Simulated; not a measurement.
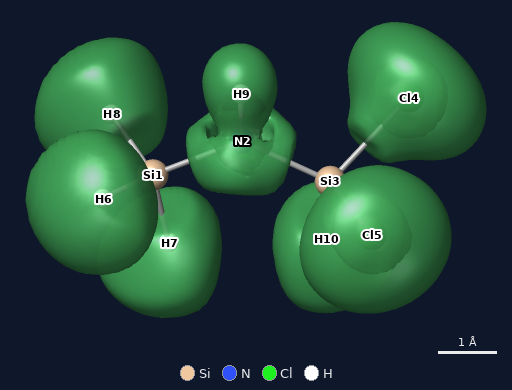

Figure. Cl₂H₅NSi₂. Isosurface of the electron localisation function at 0.75 (green), seen across its widest extent. Core shells and regions of very low density are left out.

Geometry: PBE0-D4/def2-TZVP.

Theory: RKS PBE0-D4/def2-TZVPP.

```xyz
10

Si   -0.4326    1.5427   -0.2082
N     0.5955    0.1637    0.0252
Si    0.1449   -1.4692    0.1252
Cl    1.4489   -2.6238   -0.9469
Cl    0.1883   -2.1802    2.0462
H    -0.4463    2.4217    0.9901
H    -1.7970    1.0199   -0.4606
H     0.0288    2.3496   -1.3674
H     1.5736    0.3596    0.1951
H    -1.2209   -1.6351   -0.3958
```

Question: Where are the electrons localised?

Answer: The ELF exceeds this value in four regions around hydrogen nuclei, two regions on Cl in which the atom's valence shell and bonds are merged and one joined region spread over several atoms (H, N), in which their bonds and any lone pairs are merged.

Values along some short contacts:
Si–N (1.70 Å): the ELF peaks at about 0.90 between the atoms; a shared but strongly polarised pair. Si–Cl (2.05 Å): the ELF peaks at about 0.85 between the atoms (a polar covalent bond).

Timing: a run of the PBE0-D4/def2-TZVPP single point behind this (10 atoms in its input) took 4.6 s of wall time on 4 threads of Arm Neoverse V1. The command was `dft run in.yaml --threads 4 --pin off --events-out ev --progress --plain --max-ram 10444MiB`. The host was shared, and the program was a development build.
